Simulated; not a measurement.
A series of calculations on GeH2SCl4

**1. Relaxation**

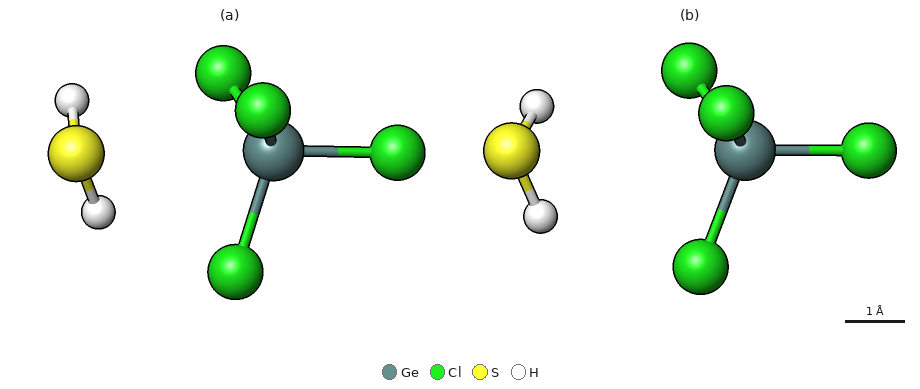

The structure of GeH$_{2}$SCl$_{4}$ before (left) and after (right) a relaxation, at one scale.

Style: ball-and-stick. Shown face on.

The run was meant to prepare an end point of a later path (reaction) calculation, from a guessed geometry; whether the relaxed structure still is that end point isn't judged here.

These are results of RKS BLYP-D4/def2-SVP, not measurements. (no spin polarisation; force threshold 0.03 eV/Å; at most 50 steps)

**What changed between the two?**

The S atom moves most after the best rigid fit: 0.43 Å. By element the largest moves are S 0.43 Å, H 0.40 Å, Ge 0.20 Å, Cl 0.20 Å. Among the contacts that change: Ge–S 3.459 → 4.069 Å, Cl–Ge 2.208 → 2.173 Å, H–S 1.384 → 1.362 Å, Cl–Ge 2.174 → 2.168 Å. Among the angles between lasting bonds that change: Cl–Ge–Cl 114.7° → 110.7°, Cl–Ge–Cl 104.4° → 108.3°, Cl–Ge–Cl 106.0° → 109.3°. The energy falls by 11.1 kJ/mol in 11 accepted moves (13 points after the start). Largest force component: 0.45 eV/Å at the start, 0.0029 eV/Å at the end. The line search rejected the trial steps at points 7, 9 of the run, counted from 0. The forces were under the threshold at step 6 (counted from 0), but the run went on from there. Cost: 25 s on 4 threads of Arm Neoverse V1, on a shared host, peak memory 0.22 GiB.

Limits of the set-up: the start holds two separate molecules, 2.6 Å apart at their closest, whose relative position is a soft coordinate.

**2. Relaxation**

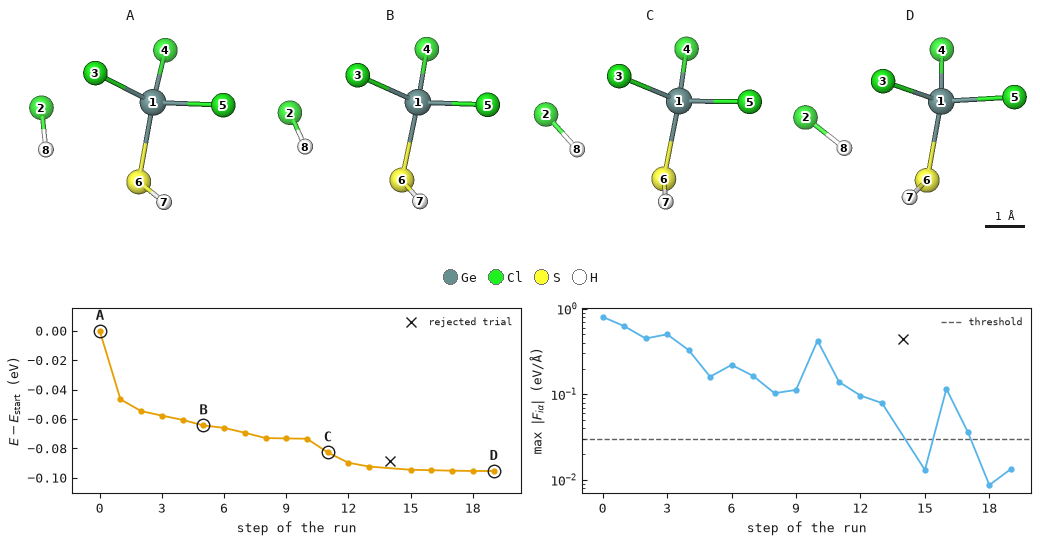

Frames of a relaxation of GeH2SCl4, marked on the history of the run. A ball-and-stick model, seen at a tilt.

The run was meant to prepare an end point of a later path (reaction) calculation, from a guessed geometry; whether the relaxed structure still is that end point isn't judged here.

Computed with an electronic-structure code, RKS BLYP-D4/def2-SVP.

Input
```yaml
crystal:
  periodic: [false, false, false]
  atoms:
    - { symbol: Ge, position_ang: [-0.656554, -0.111202, -0.436073] }
    - { symbol: Cl, position_ang: [-0.167004, 1.30929, 2.646267] }
    - { symbol: Cl, position_ang: [1.19924, -0.980268, 0.296448] }
    - { symbol: Cl, position_ang: [-0.396887, 1.993027, -0.877009] }
    - { symbol: Cl, position_ang: [-1.07013, -1.130684, -2.328012] }
    - { symbol: S, position_ang: [-2.449224, -0.451019, 0.887504] }
    - { symbol: H, position_ang: [-2.731206, -1.627893, 0.249911] }
    - { symbol: H, position_ang: [-0.777635, 0.125949, 2.793564] }
basis:
  gaussian: { orbitals: def2-SVP }
hamiltonian:
  xc: blyp
  dispersion: d4
relax:
  f_tol: 0.03
  max_steps: 50
```

Command:
```bash
dft run input.yaml --threads 4 --pin off --max-ram 5120MiB --backend cpu --events-out ev --progress --plain --runs-dir out
```

Q: What happens along the run?

A: Over 18 accepted moves (19 points after the start) the energy falls by 0.095 eV. Largest force component: 0.8 eV/Å at the start, 0.013 eV/Å at the end. The line search rejected the trial step at point 14 of the run, counted from 0. The forces were under the threshold at step 15 (counted from 0), but the run went on from there. H7 moves most after the best rigid fit: 0.93 Å. Largest moves by element: H 0.93 Å, Cl 0.51 Å, Ge 0.23 Å, S 0.23 Å. Near-neighbour distances that change, for instance: Ge1–Cl2 3.429 → 3.985 Å, Cl2–H8 1.340 → 1.312 Å, Ge1–Cl5 2.189 → 2.177 Å, Ge1–S6 2.254 → 2.262 Å. Bond angles that change, for instance: Cl5–Ge1–S6 106.7° → 111.1°, Cl3–Ge1–S6 114.9° → 110.5°, Cl4–Ge1–S6 111.2° → 107.4°. Among other motions, groups turn about Ge1–S6 by about 55°. Cost: 39 s on 4 threads of Arm Neoverse V1 (shared host), peak memory 0.22 GiB. From step 0 to 5: Cl2 moves most (0.36 Å), energy −0.064 eV. From step 5 to 11: H atoms move most (0.39 Å), energy −0.018 eV. From step 11 to 19: H7 moves most (0.44 Å), energy −0.013 eV.

Limits of the set-up: the start holds two separate molecules, 2.6 Å apart at their closest, whose relative position is a soft coordinate.

**3. Path**

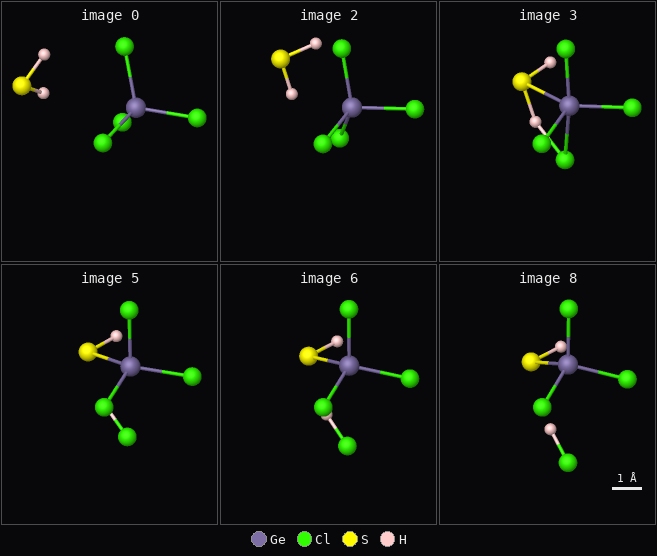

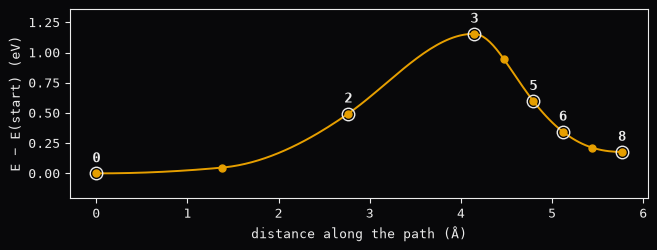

NEB run on GeH$_{2}$SCl$_{4}$, made up at the start of GeCl4 and H$_{2}$S. Images are numbered from 0 (start) to 8 (end). The picture is a ball-and-stick view, seen from a free direction.

Level of theory: RKS BLYP-D4/def2-SVP. Set-up: 7 movable images; climbing image; force threshold 0.05 eV/Å; iteration limit 60; starting path through a guess of the saddle point.

Describe the mechanism and the energy profile.

The energy climbs by 1.15 eV to image 3 and then falls by 0.98 eV, so the end point sits at +0.18 eV. Breaking: Cl–Ge (2.17 → 3.99 Å), H–S (1.36 → 2.45 Å). Forming: Cl–H (2.91 → 1.31 Å), Ge–S (4.07 → 2.26 Å). The band converged in 33 iterations, with a climbing image at the top. At the top, the vibrational analysis gives one imaginary mode (400i cm⁻¹), as a transition state must have.

Limits of the set-up: the start holds two separate molecules, 2.9 Å apart at their closest, whose relative position is a soft coordinate.
